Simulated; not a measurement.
# ZrN/WSe₂/Mg, plane by plane

A film of WSe₂ between ZrN and Mg, with empty space beyond the electrodes. The atoms were relaxed with PBE with D3(BJ) dispersion.

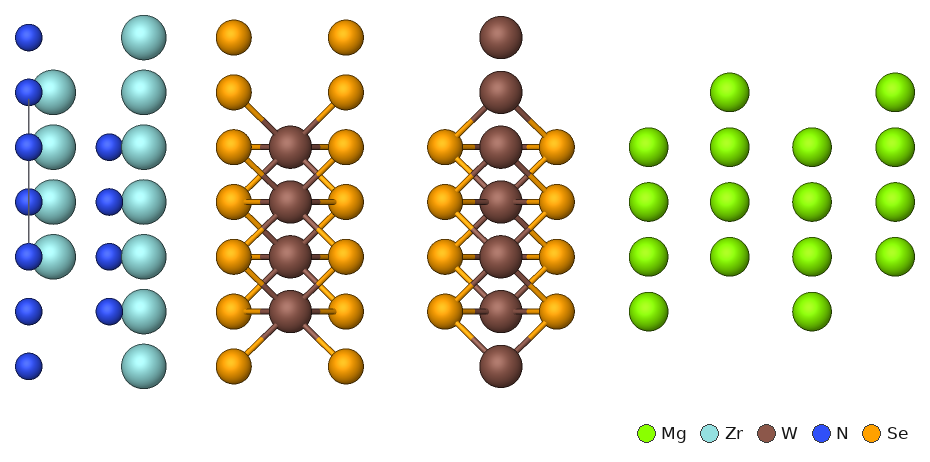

Left to right the picture shows four planes of ZrN, six planes that each hold W or Se, and four planes of Mg. From its first to its last plane the WSe₂ film measures 9.73 Å. Next to it the electrodes' nearest planes stand 2.71 Å away on the left and 2.76 Å on the right. To share one net in the plane, the materials are stretched (+) or compressed (−) along the interface: ZrN by +1.5 % and Mg by +3.5 %.

```
plane  atoms  distance to the next (Å)
    1    1 N                      0.74
    2   1 Zr                      1.69
    3    1 N                      1.04
    4   1 Zr                      2.71
    5   1 Se                      1.70
    6    1 W                      1.67
    7   1 Se                      2.99
    8   1 Se                      1.68
    9    1 W                      1.68
   10   1 Se                      2.76
   11   1 Mg                      2.44
   12   1 Mg                      2.48
   13   1 Mg                      2.50
   14   1 Mg
```

Cost of the run (relaxation of atoms, PBE+D3(BJ), Mg2ZrWSe2N, 14 atoms, k-mesh 8×8×1, cutoff 420 eV): 94 s of wall time on 4 threads of Arm Neoverse V1, shared host.
